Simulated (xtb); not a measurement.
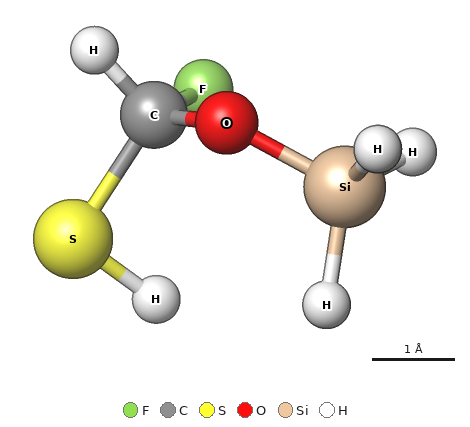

*The starting structure (ball-and-stick view, seen at a tilt).*

## Run report: CH$_{5}$FOSSi (charge +1), molecular dynamics

- system: CH$_{5}$FOSSi, charge +1, multiplicity 2
- method: GFN1-xTB, ALPB solvent ether (xtb 6.7.1)

The starting geometry was optimised with GFN2-xTB.

Input file (coord):
```
$coord angs
    -0.5759600     1.5784500     0.7997200  F
     0.2433400     0.5302600     1.1310100  C
    -0.7780600    -0.7331100     1.9877300  S
     0.8904500     0.0703000     0.0613600  O
     0.3351700    -0.3029100    -1.4465700  Si
     0.9502100     0.8977200     1.8865500  H
    -1.6544600    -0.8798700     0.9955600  H
    -0.5675900    -1.4542900    -1.3673000  H
     1.6228700    -0.5977600    -2.0449100  H
    -0.3829700     0.8401100    -2.0000500  H
$end
```

File xtb.inp:
```
$md
   temp=200
   time=0.1
   step=1
   dump=10
   hmass=1
   shake=0
$scc
   broydamp=0.8
$end
```

Run on 1 thread of Intel Xeon (Granite Rapids), 128 GiB of memory available, shared host.

Launch command:
```bash
xtb coord --chrg 1 --uhf 1 --gfn 1 --md --alpb ether reference --input xtb.inp --parallel 1 > coord.out 2> xtb.err
```

Log:
```
* xtb version 6.7.1
   ID    Z sym.   atoms
    1    9 F      1
    2    6 C      2
    3   16 S      3
    4    8 O      4
    5   14 Si     5
    6    1 H      6-10

           -------------------------------------------------
          |                Calculation Setup                |
           -------------------------------------------------

          program call               : xtb coord --chrg 1 --uhf 1 --gfn 1 --md --alpb ether reference --input xtb.inp --parallel 1
          coordinate file            : coord
          omp threads                :                     1

           -------------------------------------------------
          |                 G F N 1 - x T B                 |
           -------------------------------------------------

      * Hamiltonian:
        H0-scaling (s, p, d)           1.850000    2.250000    2.000000
        zeta-weighting                 0.000000
      * Dispersion:
        s8                             2.400000
        a1                             0.630000
        a2                             5.000000
        s9                             0.000000
      * Repulsion:
        kExp                           1.500000
        rExp                           1.000000
      * Coulomb:
        alpha                          2.000000
        third order                    atomic
        anisotropic                    false
      * Halogen bond correction:
        rad-scale                      1.300000
        damping                        0.440000

      * Solvation model:               ALPB
        Solvent                        ether
        Parameter file                 internal GFN1-xTB/ALPB
        Dielectric constant                4.3300E+00
        Reference state                gsolv=reference [X=1]
        Free energy shift                  1.2576E-02 Eh       7.8917E+00 kcal/mol
        Temperature                        2.0000E+02 K
        Density                            7.1300E-01 kg/L
        Solvent mass                       7.4120E+01 g/mol
        Interaction kernel             P16
        Born radius scaling (c1)           1.8244E+00
        Born radii integrator          GBOBC
        Born offset                        0.0000E+00 a0       0.0000E+00 AA
        H-bond correction              true
        Ion screening                  false
        Surface tension                    1.0000E-05 Eh       1.5569E+01 dyn/cm
        Grid points                               230 per atom

          ...................................................
          :                      SETUP                      :
          :.................................................:
          :  # basis functions                  42          :
          :  # atomic orbitals                  40          :
          :  # shells                           22          :
          :  # electrons                        31          :
          :  # halogen bonds                     0          :
          :  max. iterations                   250          :
          :  Hamiltonian                  GFN1-xTB          :
          :  restarted?                      false          :
          :  GBSA solvation                   true          :
          :  PC potential                    false          :
          :  electronic temp.          300.0000000     K    :
          :  accuracy                    1.0000000          :
          :  -> integral cutoff          0.2500000E+02      :
          :  -> integral neglect         0.1000000E-07      :
          :  -> SCF convergence          0.1000000E-05 Eh   :
          :  -> wf. convergence          0.2000000E-04 e    :
          :  Broyden damping             0.8000000          :
          :  net charge                          1          :
          :  unpaired electrons                  1          :
          ...................................................

 iter      E             dE          RMSdq      gap      omega  full diag
   1    -19.7860035 -0.197860E+02  0.619E+00    6.62       0.0  T
   2    -19.3204162  0.465587E+00  0.689E+00    3.54       1.0  T
   3    -19.7399696 -0.419553E+00  0.391E+00    3.92       1.0  T
   4    -19.7762240 -0.362544E-01  0.269E+00    5.78       1.0  T
   5    -19.8496723 -0.734483E-01  0.201E+00    5.65       1.0  T
   6    -19.8622404 -0.125681E-01  0.160E+00    6.00       1.0  T
   7    -19.8720818 -0.984144E-02  0.125E+00    6.19       1.0  T
   8    -19.8999156 -0.278338E-01  0.441E-01    6.19       1.0  T
   9    -19.9037727 -0.385710E-02  0.113E-01    6.18       1.0  T
  10    -19.8933425  0.104302E-01  0.753E-01    6.16       1.0  T
  11    -19.9019129 -0.857037E-02  0.333E-01    6.18       1.0  T
  12    -19.9019616 -0.487061E-04  0.317E-01    6.18       1.0  T
  13    -19.9026772 -0.715630E-03  0.253E-01    6.18       1.0  T
  14    -19.9038244 -0.114719E-02  0.770E-02    6.18       1.0  T
  15    -19.9039380 -0.113535E-03  0.923E-03    6.18       3.4  T
  16    -19.9039377  0.312957E-06  0.938E-03    6.18       3.4  T
  17    -19.9039393 -0.159877E-05  0.256E-03    6.18      12.3  T
  18    -19.9039394 -0.129244E-06  0.399E-06    6.18    7928.6  T
  19    -19.9039394  0.639915E-10  0.574E-05    6.18     551.3  T

   *** convergence criteria satisfied after 19 iterations ***

         #    Occupation            Energy/Eh            Energy/eV
      -------------------------------------------------------------
         1        2.0000           -1.0017795             -27.2598
       ...           ...                  ...                  ...
        10        2.0000           -0.6324002             -17.2085
        11        2.0000           -0.6179226             -16.8145
        12        2.0000           -0.5977545             -16.2657
        13        2.0000           -0.5630062             -15.3202
        14        1.8505           -0.5421362             -14.7523
        15        1.7342           -0.5414499             -14.7336
        16        1.4154           -0.5401600             -14.6985 (HOMO)
        17                         -0.3130406              -8.5183 (LUMO)
        18                         -0.2866997              -7.8015
        19                         -0.2630990              -7.1593
        20                         -0.2549171              -6.9366
        21                         -0.2340086              -6.3677
       ...                                ...                  ...
        40                          1.2633521              34.3776
      -------------------------------------------------------------
                  HL-Gap            0.2271194 Eh            6.1802 eV
             Fermi-level           -0.4835425 Eh          -13.1579 eV

 SCC (total)                   0 d,  0 h,  0 min,  0.014 sec
 SCC setup                      ...        0 min,  0.000 sec (  1.917%)
 Dispersion                     ...        0 min,  0.000 sec (  0.264%)
 classical contributions        ...        0 min,  0.000 sec (  0.089%)
 integral evaluation            ...        0 min,  0.003 sec ( 19.392%)
 iterations                     ...        0 min,  0.006 sec ( 39.705%)
 molecular gradient             ...        0 min,  0.005 sec ( 37.354%)
 printout                       ...        0 min,  0.000 sec (  1.201%)

         :::::::::::::::::::::::::::::::::::::::::::::::::::::
         ::                     SUMMARY                     ::
         :::::::::::::::::::::::::::::::::::::::::::::::::::::
         :: total energy             -19.812095605497 Eh    ::
         :: total w/o Gsasa/hb       -19.805128005136 Eh    ::
         :: gradient norm              0.058108396133 Eh/a0 ::
         :: HOMO-LUMO gap              6.180232116829 eV    ::
         ::.................................................::
         :: SCC energy               -19.903939383418 Eh    ::
         :: -> electrostatic           0.148827349478 Eh    ::
         :: -> Gsolv                  -0.068631229059 Eh    ::
         ::    -> Gelec               -0.061663628697 Eh    ::
         ::    -> Gsasa               -0.016511516492 Eh    ::
         ::    -> Ghb                 -0.003032245474 Eh    ::
         ::    -> Gshift               0.012576161604 Eh    ::
         :: repulsion energy           0.095354434884 Eh    ::
         :: dispersion energy         -0.003510656963 Eh    ::
         :: halogen bond corr.         0.000000000000 Eh    ::
         :: add. restraining           0.000000000000 Eh    ::
         :: total charge               1.000000000012 e     ::
         :::::::::::::::::::::::::::::::::::::::::::::::::::::

           -------------------------------------------------
          |                Property Printout                |
           -------------------------------------------------

    * Orbital Energies and Occupations

         #    Occupation            Energy/Eh            Energy/eV
      -------------------------------------------------------------
         1        2.0000           -1.0017795             -27.2598
       ...           ...                  ...                  ...
         4        2.0000           -0.7909324             -21.5224
         5        2.0000           -0.7247872             -19.7225
         6        2.0000           -0.7132369             -19.4082
         7        2.0000           -0.7067357             -19.2313
         8        2.0000           -0.6737199             -18.3329
         9        2.0000           -0.6380028             -17.3609
        10        2.0000           -0.6324002             -17.2085
        11        2.0000           -0.6179226             -16.8145
        12        2.0000           -0.5977545             -16.2657
        13        2.0000           -0.5630062             -15.3202
        14        1.8505           -0.5421362             -14.7523
        15        1.7342           -0.5414499             -14.7336
        16        1.4154           -0.5401600             -14.6985 (HOMO)
        17                         -0.3130406              -8.5183 (LUMO)
        18                         -0.2866997              -7.8015
        19                         -0.2630990              -7.1593
        20                         -0.2549171              -6.9366
        21                         -0.2340086              -6.3677
        22                         -0.1875272              -5.1029
        23                         -0.1730342              -4.7085
        24                         -0.1709079              -4.6506
        25                         -0.1683758              -4.5817
        26                         -0.1499604              -4.0806
        27                         -0.1347217              -3.6660
       ...                                ...                  ...
        40                          1.2633521              34.3776
      -------------------------------------------------------------
                  HL-Gap            0.2271194 Eh            6.1802 eV
             Fermi-level           -0.4835425 Eh          -13.1579 eV

  Mulliken/CM5 charges         n(s)   n(p)   n(d)
     1F    -0.24898 -0.27110   1.828  5.421  0.000
     2C     0.49499  0.50508   0.999  2.506  0.000
     3S     0.01119 -0.06817   1.936  4.057 -0.004
     4O    -0.37028 -0.42883   1.629  4.741  0.000
     5Si    0.52641  0.26577   1.282  1.463  0.729
     6H     0.12156  0.19125   0.878  0.000  0.000
     7H     0.25411  0.32616   0.746  0.000  0.000
     8H     0.04788  0.13531   0.952  0.000  0.000
     9H     0.08935  0.18181   0.911  0.000  0.000
    10H     0.07377  0.16273   0.926  0.000  0.000

Wiberg/Mayer (AO) data.
largest (>0.10) Wiberg bond orders for each atom

 ---------------------------------------------------------------------------
     #   Z sym  total        # sym  WBO       # sym  WBO       # sym  WBO
 ---------------------------------------------------------------------------
     1   9 F    1.051 --     2 C    0.909
     2   6 C    3.803 --     4 O    1.002     6 H    0.937     3 S    0.923
                             1 F    0.909
     3  16 S    2.026 --     2 C    0.923     7 H    0.919
     4   8 O    2.383 --     5 Si   1.279     2 C    1.002
     5  14 Si   3.744 --     4 O    1.279     8 H    0.790    10 H    0.778
                             9 H    0.762
     6   1 H    0.999 --     2 C    0.937
     7   1 H    0.942 --     3 S    0.919
     8   1 H    0.834 --     5 Si   0.790
     9   1 H    0.825 --     5 Si   0.762
    10   1 H    0.847 --     5 Si   0.778
 ---------------------------------------------------------------------------

Topologies differ in total number of bonds
Writing topology from bond orders to xtbtopo.mol

 dipole moment from electron density (au)
     X       Y       Z
  -0.2827  -0.9345  -0.6746  total (Debye):    3.016

           -------------------------------------------------
          | TOTAL ENERGY              -19.812095605497 Eh   |
          | GRADIENT NORM               0.058108396133 Eh/α |
          | HOMO-LUMO GAP               6.180232116829 eV   |
           -------------------------------------------------
           -------------------------------------------------
          |               Molecular Dynamics                |
           -------------------------------------------------
 trajectories on xtb.trj or xtb.trj.<n>

 MD time /ps        :    0.10
 dt /fs             :    1.00
 SCC accuracy       :    2.00
 temperature /K     :  200.00
 max steps          :   100
 block length (av.) :  5000
 dumpstep(trj) /fs  :   10.00    10
 dumpstep(coords)/fs: 1000.00  1000
 H atoms mass (amu) :     1
 # deg. of freedom  :    30
 SHAKE off
 Berendsen THERMOSTAT on
         time (ps)    <Epot>      Ekin   <T>   T     Etot
      0    0.00      0.00000   0.0238    0.    0.   -19.78834
 average properties
 Epot               :  -19.615159653072492
 Epot (accurate SCC):  -19.811802247453020
 Ekin               :   1.9451275553584908E-002
 Etot               :  -19.595708377518907
 T                  :   409.48218732187354
 normal exit of md()

------------------------------------------------------------------------
------------------------------------------------------------------------
 total:
 *  cpu-time:     0 d,  0 h,  0 min,  0.802 sec
 * ratio c/w:     1.000 speedup
 SCF:
 *  cpu-time:     0 d,  0 h,  0 min,  0.014 sec
 * ratio c/w:     1.000 speedup
 MD:
 *  cpu-time:     0 d,  0 h,  0 min,  0.782 sec
 * ratio c/w:     1.000 speedup
```

Standard error:
```
normal termination of xtb
```

Trajectory as extended XYZ (Å, eV, eV/Å), 10 frames, from step=0 to step=9:
```
10
Properties=species:S:1:pos:R:3 step=0 time_fs=0.0 energy=-539.11459
F    -0.5760    1.5784    0.7997
C     0.2433    0.5303    1.1310
S    -0.7781   -0.7331    1.9877
O     0.8904    0.0703    0.0614
Si    0.3352   -0.3029   -1.4466
H     0.9502    0.8977    1.8865
H    -1.6545   -0.8799    0.9956
H    -0.5676   -1.4543   -1.3673
H     1.6229   -0.5978   -2.0449
H    -0.3830    0.8401   -2.0000
10
Properties=species:S:1:pos:R:3 step=1 time_fs=10.0 energy=-538.91265
F    -0.5728    1.5369    0.7643
C     0.2589    0.5433    1.1765
S    -0.7884   -0.7364    2.0077
O     0.8385    0.0540    0.0293
Si    0.3508   -0.2917   -1.4372
H     1.0211    1.0385    1.7488
H    -1.4977   -0.6925    0.8910
H    -0.5385   -1.4855   -1.2199
H     1.5582   -0.3502   -2.2679
H    -0.1250    1.0525   -1.8791
10
Properties=species:S:1:pos:R:3 step=2 time_fs=20.0 energy=-538.93099
F    -0.5752    1.4874    0.7430
C     0.3007    0.5873    1.2512
S    -0.7818   -0.7147    2.0110
O     0.7879    0.0283    0.0508
Si    0.3613   -0.2867   -1.4578
H     0.9817    0.9608    1.9812
H    -1.6516   -0.7878    1.0153
H    -0.4835   -1.4028   -1.5701
H     1.4828   -0.2535   -2.5213
H    -0.0669    1.0354   -1.9968
10
Properties=species:S:1:pos:R:3 step=3 time_fs=30.0 energy=-538.96182
F    -0.5782    1.4781    0.7652
C     0.2495    0.5396    1.2308
S    -0.7639   -0.6849    2.0232
O     0.7747   -0.0006    0.1167
Si    0.3800   -0.2700   -1.5084
H     1.0001    0.9586    1.8749
H    -1.7480   -0.8110    1.1590
H    -0.4581   -1.3714   -1.8924
H     1.5133   -0.3732   -2.3512
H    -0.2598    0.9397   -2.0808
10
Properties=species:S:1:pos:R:3 step=4 time_fs=40.0 energy=-539.15424
F    -0.6081    1.5244    0.8049
C     0.1971    0.4980    1.1742
S    -0.7561   -0.6781    2.0689
O     0.7730   -0.0860    0.0340
Si    0.4074   -0.2381   -1.5348
H     0.9542    0.9507    1.7998
H    -1.7287   -0.6430    1.1800
H    -0.4425   -1.4881   -1.8586
H     1.8786   -0.4804   -1.9271
H    -0.4121    0.8722   -1.9629
10
Properties=species:S:1:pos:R:3 step=5 time_fs=50.0 energy=-539.02851
F    -0.6340    1.5590    0.8310
C     0.2190    0.5066    1.1168
S    -0.7627   -0.6866    2.1221
O     0.7117   -0.1439   -0.0198
Si    0.4456   -0.2182   -1.5720
H     1.0460    0.8353    1.7466
H    -1.8156   -0.5917    1.3235
H    -0.1154   -1.5074   -1.7608
H     1.8772   -0.5310   -1.6912
H    -0.3927    0.8864   -1.9913
10
Properties=species:S:1:pos:R:3 step=6 time_fs=60.0 energy=-539.27602
F    -0.6082    1.5416    0.8446
C     0.2207    0.5074    1.1297
S    -0.7646   -0.6865    2.1618
O     0.5855   -0.1311    0.0304
Si    0.4874   -0.2149   -1.6365
H     1.1005    0.9439    1.6392
H    -1.9523   -0.6335    1.5760
H     0.1290   -1.6569   -1.9066
H     1.8833   -0.4316   -2.0629
H    -0.1640    0.8867   -2.2956
10
Properties=species:S:1:pos:R:3 step=7 time_fs=70.0 energy=-539.15884
F    -0.5777    1.5223    0.8527
C     0.1688    0.5111    1.2203
S    -0.7541   -0.6814    2.2082
O     0.4560   -0.1129   -0.0488
Si    0.5446   -0.2340   -1.6754
H     1.0416    0.8763    1.8149
H    -1.9448   -0.4843    1.6689
H     0.1512   -1.6108   -2.0259
H     1.9440   -0.0949   -2.3872
H    -0.0196    0.8298   -2.4936
10
Properties=species:S:1:pos:R:3 step=8 time_fs=80.0 energy=-539.19987
F    -0.5798    1.5519    0.8873
C     0.1216    0.4374    1.2045
S    -0.7476   -0.6768    2.2622
O     0.3641   -0.0723   -0.1450
Si    0.6131   -0.2637   -1.7064
H     1.1195    0.6555    1.6664
H    -1.8887   -0.3115    1.7186
H     0.1083   -1.5281   -1.9905
H     1.8569    0.1906   -2.1881
H    -0.0816    0.8685   -2.4183
10
Properties=species:S:1:pos:R:3 step=9 time_fs=90.0 energy=-539.17256
F    -0.5820    1.5793    0.9748
C     0.1212    0.3794    1.0380
S    -0.7537   -0.6681    2.3074
O     0.2873   -0.0371   -0.1808
Si    0.6656   -0.2875   -1.7384
H     1.1136    0.6909    1.4635
H    -1.9839   -0.3568    1.9445
H     0.1456   -1.5985   -2.1088
H     2.0521    0.3621   -1.8947
H    -0.2157    0.7800   -2.2591
```

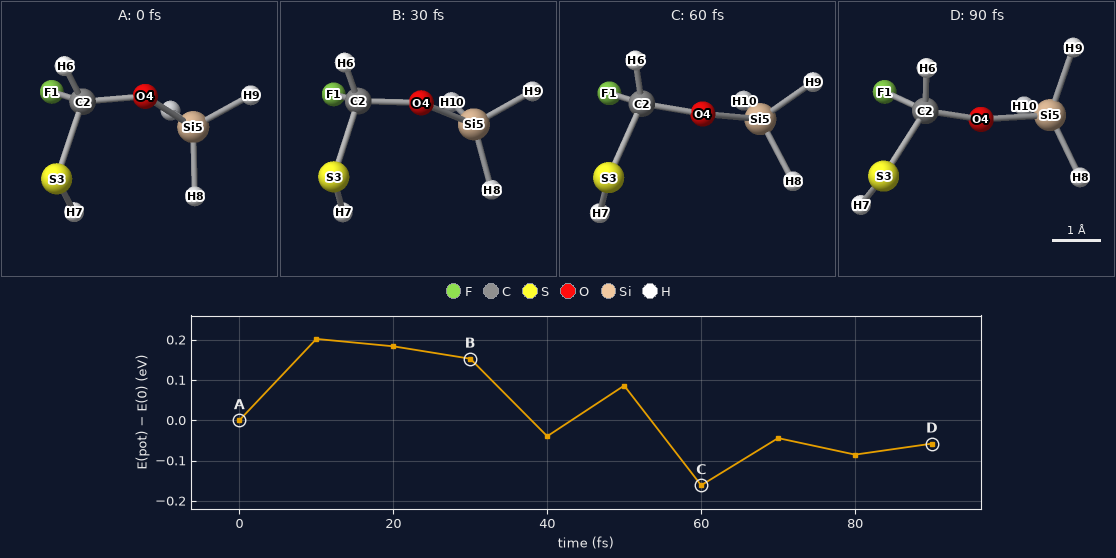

*Frames of the molecular dynamics (ball-and-stick, seen at a tilt) above the curves, on which the letters mark them.*

The trajectory kept here has 10 frames over 90 fs. The potential energy ends 0.058 eV below its first value. After an unweighted best fit of the last frame on the first, the root-mean-square displacement is 0.66 Å, and H7 has moved furthest (1.28 Å).

Key numbers:

| quantity | value |
| --- | --- |
| outcome | finished |
| trajectory | 10 frames kept, 90 fs |
| electrons treated | 31 |
| potential energy (first step) | −19.812096 hartree |
| dispersion energy (first step) | −0.003511 hartree |
| solvation energy (first step) | −0.068631 hartree |
| basis functions (first step) | 42 |
| wall time | 0.82 s |
| peak memory | 0.076 GiB |

Remarks:

Settings noted for this run: method = gfn1-xtb; task = md; x = {"md_temperature": 200, "md_time": 0.1, "time_step": 1, "md_dump": 10, "hydrogen_mass": 1, "shake": 0, "broyden_damping": 0.8}; geo = {"prev": 1}; partner = cation; sm = ALPB; solvent = ether. So short a trajectory is not equilibrated.
